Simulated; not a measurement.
**Single-point calculation, with input and output: GaP (charge −6)**

System: GaP (slab, 2 atoms in the cell, total charge −6).
Method: DFT, PBE, dispersion d3bj, plane waves, PAW.

The run did not end well. Figures and captions count atoms from 1; the log counts them from 0 in places.

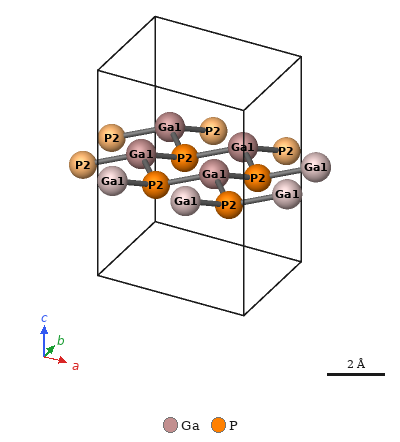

Fig. 1: The input geometry (ball-and-stick view of the 2 × 2 repeat of the cell, with the vacuum cut short, seen slightly off an axis; neighbours outside the cell are drawn fainter; atoms are numbered from 1 in the order of the input). Near neighbours in the crystal (not all of them lie inside the picture): Ga has 3 P at 2.22 Å; P has 3 Ga at 2.22 Å.

The input:
```yaml
crystal:
  lattice:
    - [3.7260057109, 0.0, 0.0]
    - [-1.8630028555, 3.2268156003, 0.0]
    - [0.0, 0.0, 28.0]
  atoms:
    - { symbol: Ga, position: [0.3333333333, 0.6666666667, 0.5100224619] }
    - { symbol: P, position: [0.6666666667, 0.3333333333, 0.4899775381] }
  periodic: [true, true, false]
basis:
  ecutwfc: 420
kpoints:
  mp_grid: { grid: [12, 12, 1] }
hamiltonian:
  xc: pbe
  dispersion: d3bj
scf:
  occupations: { method: gaussian, width: 0.02 }
  max_iter: 75
output:
  forces: true
  eigenvalues: true
  stress: true
total_charge: -6
```

Run on 1 thread of Arm Neoverse V1, 24 GiB of memory available, shared host.

Run as:
```bash
dft run input.yaml --threads 1 --pin off --max-ram 2560MiB --backend cpu --events-out ev --progress --plain --runs-dir out
```

What the program printed:
```
Engine: dft, aarch64-unknown-linux-gnu
Pseudopotentials: kind: paw
Pseudopotential: Ga, paw, valence charge 13, recommended cutoff 420 eV (normal), Ga.paw
Pseudopotential: P, paw, valence charge 5, recommended cutoff 420 eV (normal), P.paw
Functional definition: PBE
  parameter kappa = 0.804
  parameter beta = 0.06672455060314922
  exchange = pbe_x(kappa = kappa, mu = beta*pi^2/3)
  correlation = pbe_c(beta = beta)
Crystal: 2 atoms, lattice volume = 336.648 Å³
Basis set: ecut = 420 eV, 6573 PW (Γ), exchange–correlation on 50×50×384 points (8 copies of the dense FFT grid, shifted against one another)
Bands: 16, of which v1, the nominal top of the filled ones, is band 12 counted from 1 (11 counted from 0)
Symmetry: 6 space group operations
Space group: P3m1 (ITA 156), of the structure as read, at distance tolerance 7.0e-5 Å
k-points: 19 of 144 (time reversal used)
Non-local potential: Ga, projectors of the file, l = 0: 2, l = 1: 2, l = 2: 3, l = 3: 1
Non-local potential: P, projectors of the file, l = 0: 2, l = 1: 2, l = 2: 2
PAW form: soft (Blöchl's): semilocal exchange-correlation on the pseudo side does not see the compensation charge
PAW one-centre angular grid: Ga, 590 points (default); XC on 64 Gauss nodes
PAW one-centre angular grid: P, 110 points (default); XC on 64 Gauss nodes
Initial density: superposition of atomic densities (neutral atoms scaled as one to the charged cell's electrons: chi_scale 0, normalization atom), corrected by the library's trained network
Initial wavefunctions: pseudopotential atomic-orbital guess
Functional: x = pbe(κ = 0.804, μ = 0.2195149727645171), c = pbe(β = 0.06672455060314922)
SCF iter   1: F=—  HF=-17936.984968 eV  |F-HF|=—  |Δ(HF+E_count)|=         —  Δρ=9.41e-1  dr2=5.59e4  ethr=1.77e-3  ⟨swp⟩=91.3  Hψ=22905  notcnv=2  defer=71
preconditioner: auto → LDOS  [insulator: Δε(μ)=0.043 eV  Ē_g=11.801 eV  σ=0.020 eV  W_gap=0.73  n_scr=14 (ndim 8)  ℏωp=8.9 eV  f_vac=0.819  D(μ)=4.03/eV (n_scr^D=12)  ε∞_Penn≈1.6  β→1.0]
SCF iter   2: F=—  HF=-50412.214963 eV  |F-HF|=—  |Δ(HF+E_count)|=    3.25e4  Δρ=1.44e0  dr2=4.83e4  ethr=1.77e-3  ⟨swp⟩=45.4  Hψ=14066  notcnv=57  defer=73
preconditioner: auto → none  [insulator: Δε(μ)=9.131 eV  Ē_g=65.906 eV  σ=0.020 eV  W_gap=1.00  n_scr=14 (ndim 8)  ℏωp=5.0 eV  f_vac=0.547  D(μ)=0.00/eV (n_scr^D=0)  ε∞_Penn≈1.0  β→0.5]
SCF iter   3: F=—  HF=-16530.015379 eV  |F-HF|=—  |Δ(HF+E_count)|=    3.39e4  Δρ=2.85e-1  dr2=1.21e4  ethr=1.77e-3  ⟨swp⟩=45.1  Hψ=11232  notcnv=26  defer=76
SCF iter   4: F=—  HF=-9451.201461 eV  |F-HF|=—  |Δ(HF+E_count)|=    7.08e3  Δρ=1.54e-1  dr2=4.98e3  ethr=1.77e-3  ⟨swp⟩=22.2  Hψ=5170  notcnv=0  defer=75
SCF iter   5: F=—  HF=-6702.884394 eV  |F-HF|=—  |Δ(HF+E_count)|=    2.75e3  Δρ=9.44e-2  dr2=2.13e3  ethr=1.77e-3  ⟨swp⟩=16.9  Hψ=3885  notcnv=0  defer=75
SCF iter   6: F=—  HF=-5598.247067 eV  |F-HF|=—  |Δ(HF+E_count)|=    1.10e3  Δρ=6.79e-2  dr2=9.28e2  ethr=1.77e-3  ⟨swp⟩=17.2  Hψ=3347  notcnv=1  defer=67
SCF iter   7: F=—  HF=-16862.849541 eV  |F-HF|=—  |Δ(HF+E_count)|=    1.13e4  Δρ=7.12e-1  dr2=5.34e4  ethr=1.77e-3  ⟨swp⟩=42.6  Hψ=13967  notcnv=12  defer=71  recentre
SCF iter   8: F=—  HF=-5509.810930 eV  |F-HF|=—  |Δ(HF+E_count)|=    1.14e4  Δρ=1.13e-1  dr2=2.00e3  ethr=1.77e-3  ⟨swp⟩=30.8  Hψ=8391  notcnv=0  defer=40
SCF iter   9: F=—  HF=-5761.532800 eV  |F-HF|=—  |Δ(HF+E_count)|=    2.52e2  Δρ=9.07e-2  dr2=1.11e3  ethr=1.77e-3  ⟨swp⟩=33.2  Hψ=9060  notcnv=0  defer=69
SCF iter  10: F=—  HF=-5557.647733 eV  |F-HF|=—  |Δ(HF+E_count)|=    2.04e2  Δρ=8.32e-2  dr2=8.56e2  ethr=1.77e-3  ⟨swp⟩=11.3  Hψ=1798  notcnv=0  defer=64
SCF iter  11: F=—  HF=-5537.527420 eV  |F-HF|=—  |Δ(HF+E_count)|=    2.01e1  Δρ=1.16e-1  dr2=3.89e3  ethr=1.77e-3  ⟨swp⟩=29.0  Hψ=6346  notcnv=0  defer=29  recentre
SCF iter  12: F=—  HF=-5505.275826 eV  |F-HF|=—  |Δ(HF+E_count)|=    3.23e1  Δρ=7.93e-2  dr2=7.63e2  ethr=1.77e-3  ⟨swp⟩=10.5  Hψ=1466  notcnv=0  defer=25
```

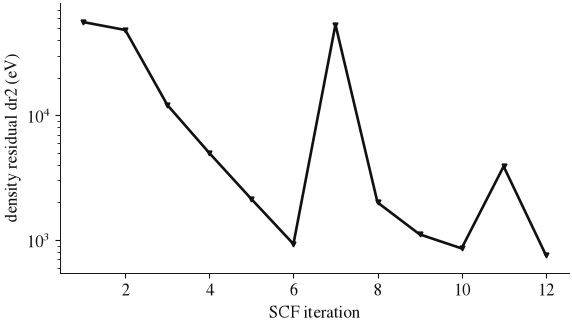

Fig. 2: Convergence of the self-consistent field: density residual dr2 against the SCF iteration. The run ended after 12 iterations.

Outcome:

| quantity | value |
| --- | --- |
| outcome | stopped at the time limit |
| wall time | 62 s |
| peak memory | 0.42 GiB |

Diagnosis:

This input holds a deliberate fault: a charge that the system can't hold (`total_charge`). The cell cannot bind or give up so many electrons; the background charge dominates. The run was cut off by its time limit, so the output is incomplete.
